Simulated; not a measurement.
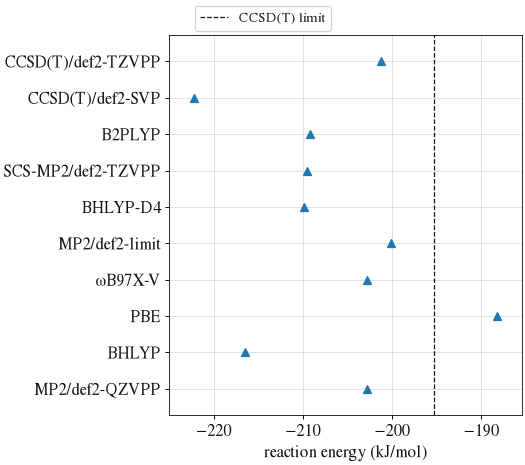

Electronic reaction energy of AlBSiH₅F (F[B]([AlH2])[SiH3]) + HF (F) → AlBH₂F₂ (F[B](F)[AlH2]) + SiH₄ ([SiH4]) (SMILES in brackets) at several levels (functionals in def2-TZVPP unless a basis is named), isolated molecules at PBE0-D4 triple-zeta geometries, minima by their frequencies, no zero-point or thermal terms. The line is frozen-core CCSD(T) at the basis limit (MP2 extrapolated from triple and quadruple zeta, plus CCSD(T) less MP2 in a smaller set). B2PLYP holds a correlation term that converges slowly with the basis, so part of the distance to the limit is basis error. No dispersion term is added to B2PLYP, PBE and BHLYP. The distance of CCSD(T)/def2-TZVPP, CCSD(T)/def2-SVP, SCS-MP2/def2-TZVPP and MP2/def2-QZVPP to the limit includes basis error. The limit lies 6.0 kJ/mol from CCSD(T)/def2-TZVPP, so the line itself is uncertain by a part of that.

Question: What do zero-point energy and temperature add?

Answer: Zero-point change 1.5 kJ/mol; at 298.15 K and 1 bar the CCSD(T) limit plus thermal terms gives an enthalpy of reaction of −197.5 and a free energy of −189.7 kJ/mol (harmonic PBE0-D4 modes, ideal gas).

Question: Give the values.

Answer:
```tsv
level	kJ/mol	less CCSD(T) limit
CCSD(T)/def2-TZVPP	−201.2	−6.0
CCSD(T)/def2-SVP	−222.2	−27.0
B2PLYP	−209.2	−13.9
SCS-MP2/def2-TZVPP	−209.5	−14.2
BHLYP-D4	−209.9	−14.6
MP2/def2-limit	−200.1	−4.8
ωB97X-V	−202.8	−7.6
PBE	−188.2	7.1
BHLYP	−216.4	−21.2
MP2/def2-QZVPP	−202.8	−7.5
CCSD(T) limit	−195.3	0.0
```
